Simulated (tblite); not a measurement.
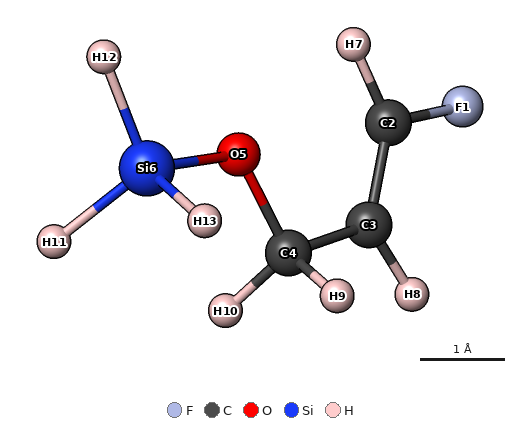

**Figure 1.** The starting structure (ball-and-stick view, seen at a tilt; atoms are numbered from 1 in the order of the input).

**Run report: C3H7FOSi, geometry relaxation**

C3H7FOSi, computed with GFN2-xTB geometry optimisation, gas phase (tblite 0.8.0).

It belongs to a series of runs on one base structure; here: constitutional isomer.

### Output
```
step      E/eV     max force
  0    -558.77484    1.183
  1    -558.81806    0.672
  2    -558.84007    0.393
  3    -558.84939    0.347
  4    -558.85597    0.326
  5    -558.86249    0.290
  6    -558.87098    0.318
  7    -558.88232    0.321
  8    -558.88919    0.220
  9    -558.89289    0.131
 10    -558.89506    0.131
 11    -558.89777    0.163
 12    -558.90070    0.150
 13    -558.90321    0.149
 14    -558.90515    0.146
 15    -558.90691    0.132
 16    -558.90884    0.117
 17    -558.91090    0.105
 18    -558.91296    0.109
 19    -558.91500    0.125
 20    -558.91714    0.128
 21    -558.91966    0.149
 22    -558.92284    0.163
 23    -558.92633    0.166
 24    -558.92917    0.148
 25    -558.93098    0.095
 26    -558.93211    0.083
 27    -558.93297    0.077
 28    -558.93363    0.062
 29    -558.93404    0.051
 30    -558.93429    0.039
 31    -558.93454    0.042
 32    -558.93482    0.061
 33    -558.93510    0.053
 34    -558.93539    0.047
 35    -558.93571    0.056
 36    -558.93614    0.061
 37    -558.93655    0.062
 38    -558.93679    0.036
 39    -558.93686    0.016
 40    -558.93688    0.013
 41    -558.93690    0.012
 42    -558.93691    0.009
```

### Trajectory as extended XYZ (Å, eV, eV/Å), 17 of the 43 frames kept, from step=0 to step=42
```
13
Properties=species:S:1:pos:R:3:forces:R:3 step=0 energy=-558.77484
F     3.6053    0.3575    0.1952   -0.4990  -0.0160  -0.0280
C     2.2471    0.4045    0.1946    0.0850  -0.3740  -0.0720
C     1.5368   -0.6146   -0.2743    0.0750   0.5960   0.0990
C     0.0302   -0.6733   -0.3307    0.6520   0.3590   0.9190
O    -0.5402    0.4962    0.2362   -0.9680  -0.5140  -0.3610
Si   -2.2023    0.6165    0.2694    0.1950   0.1110   0.1930
H     1.8862    1.3240    0.6317   -0.0870  -0.1110  -0.0830
H     2.0651   -1.4651   -0.6739   -0.0630  -0.1170  -0.0350
H    -0.2854   -1.5655    0.2487   -0.0170   0.2640  -0.2370
H    -0.2820   -0.8019   -1.3643   -0.1250   0.0000  -0.1930
H    -2.7264    0.5196   -1.1125    0.1230  -0.0220   0.2460
H    -2.5934    1.9081    0.8804    0.4790  -0.4130  -0.2080
H    -2.7455   -0.5056    1.0819    0.1490   0.2370  -0.2410
13
Properties=species:S:1:pos:R:3:forces:R:3 step=3 energy=-558.84939
F     3.5905    0.3563    0.1932    0.1310   0.0160  -0.0040
C     2.2491    0.4006    0.1982    0.0900   0.1930   0.1150
C     1.5415   -0.6000   -0.2745   -0.1840  -0.1700  -0.0740
C     0.0482   -0.6591   -0.3093   -0.1210  -0.0570  -0.1840
O    -0.5808    0.4741    0.2217    0.0850   0.0470   0.0280
Si   -2.2031    0.6169    0.2747   -0.2190  -0.1450  -0.1080
H     1.8804    1.3169    0.6266   -0.1150   0.0450   0.0120
H     2.0561   -1.4657   -0.6734   -0.1190   0.0350   0.0110
H    -0.2846   -1.5535    0.2393    0.0580   0.0100   0.0120
H    -0.2805   -0.8001   -1.3567    0.1200   0.0220   0.1460
H    -2.7200    0.5183   -1.0976   -0.0240  -0.0230   0.0380
H    -2.5627    1.8894    0.8709    0.3410   0.0600   0.0240
H    -2.7385   -0.4935    1.0691   -0.0440  -0.0330  -0.0170
13
Properties=species:S:1:pos:R:3:forces:R:3 step=5 energy=-558.86249
F     3.5947    0.3572    0.1926   -0.0510   0.0400   0.0190
C     2.2495    0.4032    0.2024    0.0270   0.0150  -0.0040
C     1.5379   -0.5976   -0.2749   -0.0250   0.0500   0.0440
C     0.0453   -0.6582   -0.3126    0.0240   0.0390   0.1540
O    -0.5882    0.4712    0.2194    0.0040   0.0670   0.0250
Si   -2.2147    0.6085    0.2701    0.1020  -0.0030   0.0110
H     1.8713    1.3187    0.6264   -0.0390   0.0160   0.0100
H     2.0461   -1.4646   -0.6731   -0.0560  -0.0090  -0.0140
H    -0.2810   -1.5502    0.2377    0.0170  -0.0770   0.0530
H    -0.2734   -0.7986   -1.3480   -0.0210  -0.0260  -0.2350
H    -2.7207    0.5162   -1.0926   -0.1290  -0.0400  -0.1730
H    -2.5313    1.8881    0.8698    0.2740   0.0860   0.0380
H    -2.7401   -0.4934    1.0651   -0.1270  -0.1590   0.0720
13
Properties=species:S:1:pos:R:3:forces:R:3 step=8 energy=-558.88919
F     3.5960    0.3672    0.1946   -0.1890   0.0920   0.0560
C     2.2493    0.4123    0.2116   -0.1200  -0.0660  -0.0950
C     1.5300   -0.5843   -0.2680    0.0980   0.0570   0.0740
C     0.0395   -0.6510   -0.3073    0.0920  -0.0190   0.0410
O    -0.6053    0.4700    0.2165    0.0260  -0.0830  -0.0270
Si   -2.2314    0.5889    0.2620    0.1490   0.1310   0.0960
H     1.8448    1.3238    0.6270    0.1300  -0.0230   0.0150
H     2.0120   -1.4614   -0.6736    0.0830   0.0030  -0.0020
H    -0.2699   -1.5521    0.2417   -0.0460  -0.0110   0.0140
H    -0.2568   -0.7977   -1.3528   -0.0830  -0.0140  -0.0980
H    -2.7426    0.5045   -1.1040   -0.1210  -0.0270  -0.0600
H    -2.4065    1.8949    0.8714    0.0730  -0.0210  -0.0040
H    -2.7635   -0.5147    1.0633   -0.0930  -0.0200  -0.0100
13
Properties=species:S:1:pos:R:3:forces:R:3 step=10 energy=-558.89506
F     3.5876    0.3742    0.1982   -0.0130   0.0640   0.0340
C     2.2446    0.4142    0.2096   -0.0470   0.0430  -0.0050
C     1.5308   -0.5840   -0.2649   -0.0310  -0.1000  -0.0400
C     0.0418   -0.6524   -0.3069   -0.0190  -0.0830  -0.0900
O    -0.6040    0.4666    0.2155    0.0430  -0.0590  -0.0170
Si   -2.2274    0.5910    0.2642   -0.0090  -0.0320  -0.0380
H     1.8473    1.3242    0.6283    0.0370   0.0450   0.0350
H     2.0115   -1.4602   -0.6736    0.1040   0.0040   0.0080
H    -0.2703   -1.5535    0.2434   -0.0260   0.0100  -0.0250
H    -0.2581   -0.7984   -1.3580   -0.0190  -0.0090   0.0680
H    -2.7531    0.5012   -1.1085   -0.0350  -0.0010   0.1260
H    -2.3822    1.8968    0.8724    0.0440   0.0220   0.0170
H    -2.7728   -0.5192    1.0625   -0.0270   0.0950  -0.0740
13
Properties=species:S:1:pos:R:3:forces:R:3 step=13 energy=-558.90321
F     3.5728    0.3940    0.2082    0.0880  -0.0200  -0.0230
C     2.2298    0.4198    0.2055    0.0540   0.0330   0.0700
C     1.5308   -0.5916   -0.2648    0.0010   0.0140  -0.0520
C     0.0434   -0.6655   -0.3142   -0.0470  -0.0270  -0.0050
O    -0.5996    0.4526    0.2105   -0.0100   0.0260  -0.0020
Si   -2.2204    0.5918    0.2635   -0.0290   0.0190  -0.0130
H     1.8528    1.3322    0.6355   -0.1470   0.0230  -0.0050
H     2.0280   -1.4592   -0.6725    0.0770   0.0060   0.0180
H    -0.2756   -1.5572    0.2417   -0.0070  -0.1030  -0.0310
H    -0.2639   -0.8029   -1.3607    0.0090  -0.0700  -0.0240
H    -2.7753    0.4963   -1.0961    0.0020   0.0350   0.0840
H    -2.3352    1.9013    0.8758    0.0150  -0.0090  -0.0020
H    -2.7920   -0.5112    1.0500   -0.0050   0.0720  -0.0150
13
Properties=species:S:1:pos:R:3:forces:R:3 step=16 energy=-558.90884
F     3.5711    0.4060    0.2122   -0.0670   0.0040  -0.0020
C     2.2247    0.4255    0.2112   -0.0230  -0.0500  -0.0110
C     1.5330   -0.5910   -0.2694    0.0430   0.0670   0.0510
C     0.0412   -0.6776   -0.3192    0.0790  -0.0020   0.0210
O    -0.5999    0.4429    0.2049    0.0040  -0.0550  -0.0290
Si   -2.2185    0.5955    0.2631    0.0570   0.0510   0.0570
H     1.8355    1.3382    0.6385   -0.0640  -0.0850  -0.0480
H     2.0478   -1.4555   -0.6686   -0.0020   0.0670   0.0240
H    -0.2789   -1.5726    0.2350    0.0430  -0.0280  -0.0390
H    -0.2658   -0.8161   -1.3651    0.0190  -0.0580  -0.0360
H    -2.7921    0.4981   -1.0784   -0.0350   0.0550  -0.0900
H    -2.2952    1.9036    0.8778   -0.0230   0.0470   0.0200
H    -2.8072   -0.4964    1.0402   -0.0280  -0.0140   0.0830
13
Properties=species:S:1:pos:R:3:forces:R:3 step=18 energy=-558.91296
F     3.5670    0.4150    0.2147   -0.0810   0.0430   0.0310
C     2.2210    0.4284    0.2167   -0.0650  -0.0050  -0.0420
C     1.5366   -0.5882   -0.2709   -0.0240  -0.0680   0.0400
C     0.0443   -0.6887   -0.3233    0.0480  -0.0280  -0.0490
O    -0.5981    0.4322    0.1987   -0.0030  -0.0860  -0.0280
Si   -2.2136    0.6027    0.2666   -0.0140  -0.0330  -0.0100
H     1.8140    1.3361    0.6368    0.0050  -0.0490  -0.0170
H     2.0652   -1.4466   -0.6631   -0.0230   0.0260  -0.0080
H    -0.2775   -1.5891    0.2260    0.0910   0.0530  -0.0290
H    -0.2651   -0.8327   -1.3714    0.0690  -0.0130   0.0400
H    -2.8072    0.5056   -1.0706    0.0130   0.0770  -0.0400
H    -2.2702    1.9102    0.8817   -0.0240   0.0670   0.0280
H    -2.8208   -0.4845    1.0403    0.0070   0.0140   0.0840
13
Properties=species:S:1:pos:R:3:forces:R:3 step=21 energy=-558.91966
F     3.5498    0.4349    0.2234    0.0090   0.0610   0.0450
C     2.2062    0.4313    0.2185   -0.0270   0.0410  -0.0140
C     1.5401   -0.5940   -0.2688   -0.0090  -0.0770  -0.0420
C     0.0541   -0.7097   -0.3348   -0.0780  -0.0160  -0.0120
O    -0.5973    0.4052    0.1859   -0.0550   0.0210   0.0100
Si   -2.2076    0.6118    0.2712   -0.0700  -0.0140  -0.0270
H     1.7810    1.3283    0.6329   -0.0190   0.0870   0.0490
H     2.0920   -1.4335   -0.6578   -0.0030  -0.1340  -0.0660
H    -0.2622   -1.6101    0.2094    0.0450  -0.0510   0.0660
H    -0.2538   -0.8608   -1.3793    0.0730   0.0160  -0.0640
H    -2.8252    0.5313   -1.0624    0.0680   0.0760   0.0480
H    -2.2437    1.9267    0.8901    0.0140  -0.0710  -0.0370
H    -2.8377   -0.4610    1.0540    0.0510   0.0590   0.0440
13
Properties=species:S:1:pos:R:3:forces:R:3 step=24 energy=-558.92917
F     3.5198    0.4789    0.2456   -0.0030   0.0650   0.0320
C     2.1759    0.4402    0.2180    0.0150  -0.0220   0.0200
C     1.5462   -0.6097   -0.2698    0.0620   0.1240  -0.0520
C     0.0608   -0.7438   -0.3528    0.0090  -0.0250   0.0530
O    -0.6094    0.3616    0.1647    0.0250   0.0150  -0.0110
Si   -2.2097    0.6217    0.2753    0.0700   0.0340   0.0440
H     1.7250    1.3271    0.6331   -0.0180   0.0010  -0.0050
H     2.1251   -1.4339   -0.6601   -0.0770  -0.0570  -0.0040
H    -0.2291   -1.6489    0.1945   -0.0860  -0.0870   0.0590
H    -0.2215   -0.9007   -1.4015   -0.0320   0.0150  -0.0820
H    -2.8433    0.5848   -1.0456    0.0080   0.0310  -0.0280
H    -2.1875    1.9397    0.8962    0.0120  -0.1080  -0.0530
H    -2.8568   -0.4165    1.0848    0.0150   0.0140   0.0270
13
Properties=species:S:1:pos:R:3:forces:R:3 step=26 energy=-558.93211
F     3.5110    0.4978    0.2549   -0.0020   0.0570   0.0250
C     2.1680    0.4444    0.2202    0.0110  -0.0060   0.0150
C     1.5495   -0.6091   -0.2743   -0.0150   0.0210  -0.0220
C     0.0620   -0.7558   -0.3563    0.0350  -0.0290  -0.0170
O    -0.6124    0.3490    0.1576    0.0670  -0.0340  -0.0140
Si   -2.2083    0.6239    0.2773    0.0640  -0.0370  -0.0150
H     1.7064    1.3282    0.6335   -0.0080  -0.0390  -0.0240
H     2.1278   -1.4379   -0.6614   -0.0740   0.0310   0.0210
H    -0.2240   -1.6649    0.1941   -0.0540   0.0210  -0.0220
H    -0.2125   -0.9109   -1.4115   -0.0380   0.0010   0.0490
H    -2.8493    0.6016   -1.0409    0.0070   0.0170  -0.0140
H    -2.1596    1.9370    0.8948   -0.0020  -0.0060  -0.0020
H    -2.8628   -0.4028    1.0943    0.0090   0.0040   0.0200
13
Properties=species:S:1:pos:R:3:forces:R:3 step=29 energy=-558.93404
F     3.5043    0.5169    0.2641   -0.0050   0.0160   0.0080
C     2.1628    0.4462    0.2226   -0.0080   0.0060  -0.0060
C     1.5510   -0.6078   -0.2787   -0.0100  -0.0430   0.0250
C     0.0658   -0.7668   -0.3604   -0.0160   0.0220  -0.0080
O    -0.6078    0.3373    0.1517    0.0090   0.0220   0.0200
Si   -2.2002    0.6226    0.2771    0.0010  -0.0180  -0.0190
H     1.6914    1.3253    0.6317   -0.0320  -0.0030  -0.0020
H     2.1258   -1.4380   -0.6606    0.0160  -0.0110  -0.0160
H    -0.2256   -1.6747    0.1903    0.0040   0.0230  -0.0290
H    -0.2112   -0.9197   -1.4144   -0.0240  -0.0210   0.0160
H    -2.8523    0.6156   -1.0378    0.0300  -0.0050   0.0110
H    -2.1429    1.9350    0.8939    0.0100   0.0100   0.0060
H    -2.8655   -0.3914    1.1027    0.0280   0.0010  -0.0050
13
Properties=species:S:1:pos:R:3:forces:R:3 step=32 energy=-558.93482
F     3.5002    0.5262    0.2687   -0.0260  -0.0030  -0.0010
C     2.1592    0.4462    0.2221   -0.0200  -0.0140  -0.0030
C     1.5513   -0.6120   -0.2770    0.0240   0.0180  -0.0080
C     0.0662   -0.7682   -0.3625    0.0050   0.0050   0.0190
O    -0.6041    0.3361    0.1521    0.0000   0.0230   0.0030
Si   -2.1961    0.6214    0.2758    0.0020   0.0490   0.0360
H     1.6811    1.3227    0.6300   -0.0290  -0.0090  -0.0050
H     2.1271   -1.4398   -0.6625    0.0180  -0.0150  -0.0030
H    -0.2260   -1.6756    0.1853   -0.0110  -0.0180   0.0220
H    -0.2142   -0.9256   -1.4140   -0.0090   0.0140  -0.0240
H    -2.8478    0.6213   -1.0366    0.0140  -0.0190  -0.0220
H    -2.1401    1.9349    0.8941    0.0140  -0.0120  -0.0050
H    -2.8611   -0.3871    1.1067    0.0190  -0.0190  -0.0080
13
Properties=species:S:1:pos:R:3:forces:R:3 step=34 energy=-558.93539
F     3.4957    0.5331    0.2722   -0.0230  -0.0060  -0.0020
C     2.1554    0.4463    0.2220   -0.0190  -0.0120   0.0030
C     1.5520   -0.6149   -0.2764   -0.0040   0.0140  -0.0420
C     0.0657   -0.7677   -0.3627    0.0090  -0.0250   0.0020
O    -0.6008    0.3386    0.1536    0.0050  -0.0150  -0.0190
Si   -2.1933    0.6226    0.2765    0.0090   0.0220   0.0140
H     1.6712    1.3205    0.6287   -0.0190  -0.0190  -0.0090
H     2.1277   -1.4425   -0.6644    0.0060   0.0100   0.0170
H    -0.2283   -1.6759    0.1835   -0.0100  -0.0020   0.0350
H    -0.2183   -0.9276   -1.4142    0.0150   0.0440   0.0080
H    -2.8434    0.6213   -1.0374    0.0150  -0.0170  -0.0100
H    -2.1316    1.9341    0.8938    0.0020   0.0240   0.0110
H    -2.8562   -0.3874    1.1071    0.0130  -0.0170  -0.0080
13
Properties=species:S:1:pos:R:3:forces:R:3 step=37 energy=-558.93655
F     3.4818    0.5472    0.2793    0.0050  -0.0030   0.0000
C     2.1439    0.4448    0.2222    0.0020   0.0110  -0.0020
C     1.5525   -0.6197   -0.2818   -0.0370  -0.0220  -0.0120
C     0.0658   -0.7717   -0.3634   -0.0190  -0.0140  -0.0200
O    -0.5939    0.3394    0.1529    0.0030  -0.0270  -0.0050
Si   -2.1857    0.6283    0.2795    0.0150  -0.0470  -0.0380
H     1.6451    1.3125    0.6243   -0.0090  -0.0050   0.0010
H     2.1326   -1.4461   -0.6655   -0.0040   0.0170   0.0090
H    -0.2330   -1.6782    0.1847    0.0100   0.0200   0.0140
H    -0.2232   -0.9266   -1.4144    0.0190   0.0170   0.0110
H    -2.8317    0.6208   -1.0390    0.0170  -0.0020   0.0320
H    -2.1147    1.9381    0.8960   -0.0120   0.0450   0.0200
H    -2.8441   -0.3883    1.1075    0.0090   0.0110  -0.0120
13
Properties=species:S:1:pos:R:3:forces:R:3 step=39 energy=-558.93686
F     3.4782    0.5496    0.2808    0.0030  -0.0040  -0.0020
C     2.1407    0.4437    0.2215    0.0010   0.0060  -0.0040
C     1.5517   -0.6216   -0.2838   -0.0060  -0.0020   0.0110
C     0.0655   -0.7736   -0.3643   -0.0050   0.0010  -0.0040
O    -0.5917    0.3384    0.1524    0.0030  -0.0020   0.0070
Si   -2.1825    0.6291    0.2795    0.0080  -0.0060  -0.0020
H     1.6383    1.3095    0.6229   -0.0050   0.0030   0.0040
H     2.1349   -1.4464   -0.6654   -0.0080   0.0020  -0.0010
H    -0.2334   -1.6782    0.1859    0.0040   0.0030   0.0050
H    -0.2233   -0.9255   -1.4145    0.0030  -0.0060  -0.0150
H    -2.8264    0.6217   -1.0384    0.0030  -0.0020   0.0110
H    -2.1174    1.9412    0.8975   -0.0020   0.0010  -0.0010
H    -2.8391   -0.3876    1.1082    0.0020   0.0050  -0.0080
13
Properties=species:S:1:pos:R:3:forces:R:3 step=42 energy=-558.93691
F     3.4785    0.5489    0.2805   -0.0040  -0.0020  -0.0020
C     2.1408    0.4441    0.2211   -0.0030   0.0000   0.0010
C     1.5513   -0.6216   -0.2830    0.0020   0.0030   0.0000
C     0.0652   -0.7735   -0.3647    0.0030  -0.0010   0.0000
O    -0.5912    0.3384    0.1530    0.0020   0.0000  -0.0010
Si   -2.1818    0.6289    0.2795    0.0010   0.0070   0.0050
H     1.6384    1.3097    0.6232    0.0000   0.0010   0.0010
H     2.1341   -1.4461   -0.6654   -0.0040   0.0000   0.0000
H    -0.2332   -1.6777    0.1864    0.0000  -0.0010  -0.0020
H    -0.2230   -0.9257   -1.4155    0.0030  -0.0020   0.0020
H    -2.8260    0.6212   -1.0376    0.0000  -0.0020   0.0000
H    -2.1185    1.9413    0.8974    0.0000  -0.0030  -0.0020
H    -2.8388   -0.3874    1.1074   -0.0010  -0.0020  -0.0010
```

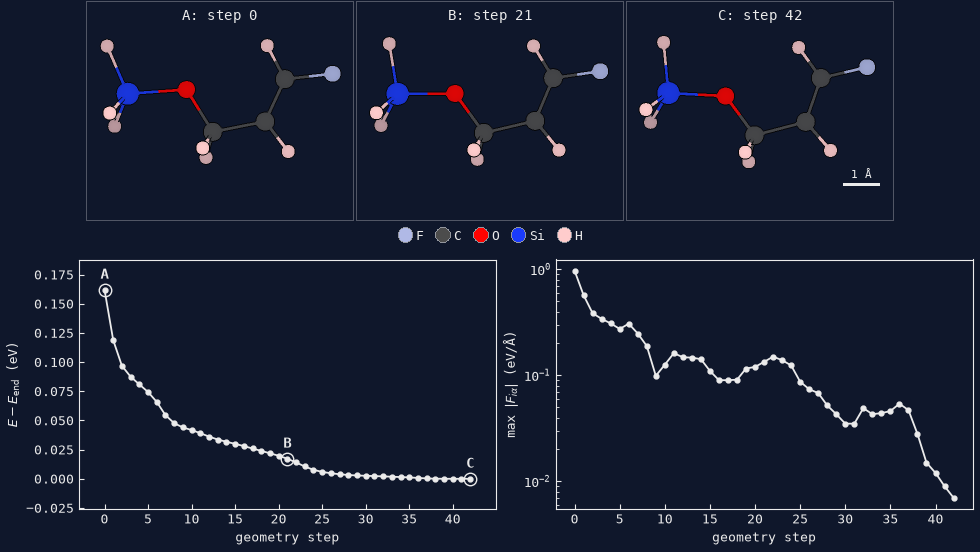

**Figure 2.** Frames of the relaxation (ball-and-stick view, seen at a tilt) above the curves, on which the letters mark them (steps are counted from 0).

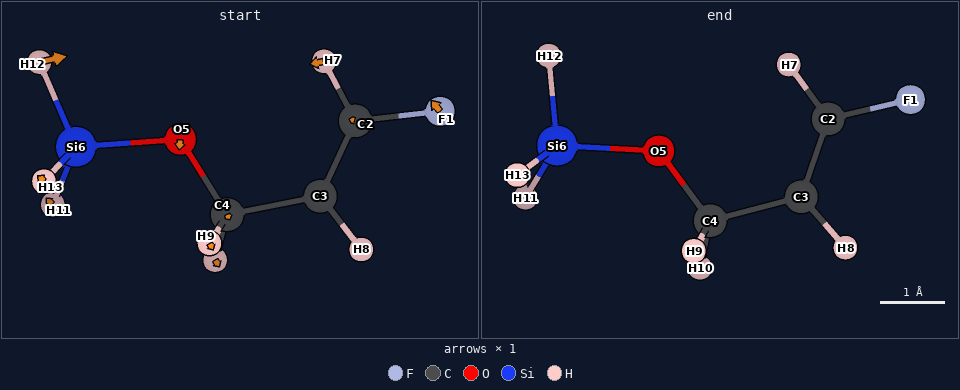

**Figure 3.** Before (left) and after (right) the relaxation, at one scale (ball-and-stick view, seen at a tilt). The orange arrows give the displacements, at true length. The atom that moves furthest after the best rigid fit is H12 (0.48 Å). Largest moves by element: H 0.48 Å, F 0.24 Å, O 0.19 Å, C 0.12 Å, Si 0.03 Å. Distances before and after: O5–Si6 1.667 → 1.622 Å, Si6–H12 1.481 → 1.452 Å, C4–O5 1.419 → 1.391 Å, Si6–H13 1.488 → 1.466 Å. Among the angles that change: C4–O5–Si6 117.9° → 129.4°, O5–Si6–H12 109.5° → 98.8°, H11–Si6–H12 110.4° → 114.0°. Over 42 geometry steps the energy falls by 0.162 eV. The largest force component goes from 0.97 to 0.007 eV/Å. (Atoms are counted from 1 in the order of the input.)

This output came from the following input.

### Input
```
{"job": {"kind": "relax", "xc": "GFN2-xTB", "basis": "xTB"}, "charge": 0, "multiplicity": 1}
F      3.605300     0.357500     0.195200
C      2.247100     0.404500     0.194600
C      1.536800    -0.614600    -0.274300
C      0.030200    -0.673300    -0.330700
O     -0.540200     0.496200     0.236200
Si    -2.202300     0.616500     0.269400
H      1.886200     1.324000     0.631700
H      2.065100    -1.465100    -0.673900
H     -0.285400    -1.565500     0.248700
H     -0.282000    -0.801900    -1.364300
H     -2.726400     0.519600    -1.112500
H     -2.593400     1.908100     0.880400
H     -2.745500    -0.505600     1.081900
```

The first line tells a small driver script what to run in tblite; the rest is the geometry in Å.

Run as:
```bash
OMP_NUM_THREADS=1 python <driver script> task.json out
```

### Summary

```csv
quantity,value
outcome,converged
total energy,−558.9369 eV
hardware,"1 CPU thread, shared host"
wall time,0.56 s
peak memory,0.18 GiB
```

Hardware: one thread of Intel Xeon at 2.5 GHz. The machine was shared with other jobs.
